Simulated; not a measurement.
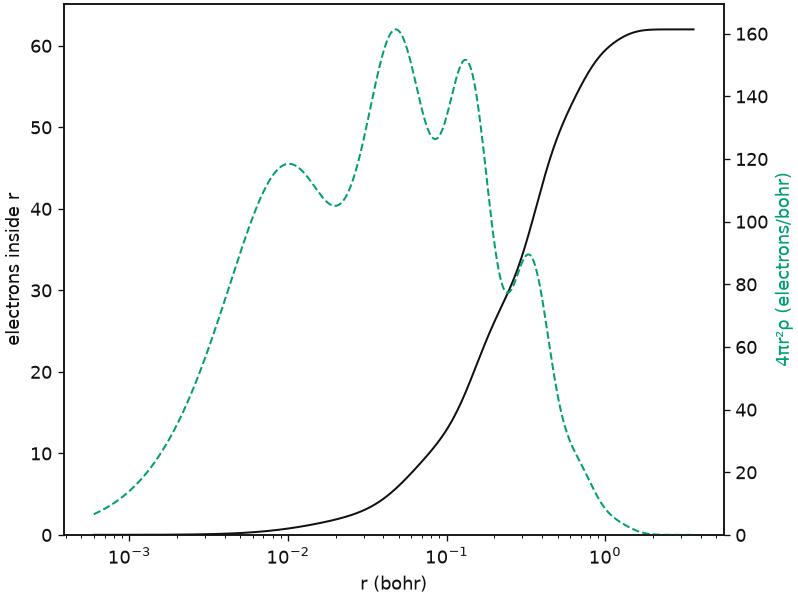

The polonium ion Po²²⁺; electrons: [Xe] 4f6 6s2 (high spin). Method: scalar-relativistic Kohn-Sham, PBE, spin-polarised, spherical densities, finite nucleus; computed with the in-house radial solver.

The plot shows the number of electrons inside radius r (solid) and the radial density 4πr²ρ (dashed).

### Describe it and give its main numbers.

The count levels off at 62 electrons. Half of them lie within 0.260 bohr, 90 % within 0.735 bohr and 99 % within 1.39 bohr. The radial density has minima at 0.0199, 0.0845 and 0.243 bohr, where the count stands at 1.9, 10.9 and 29.7; these part the shells that the density resolves.

The run behind this needed 0.2 s (wall time) on one thread (processor not recorded).
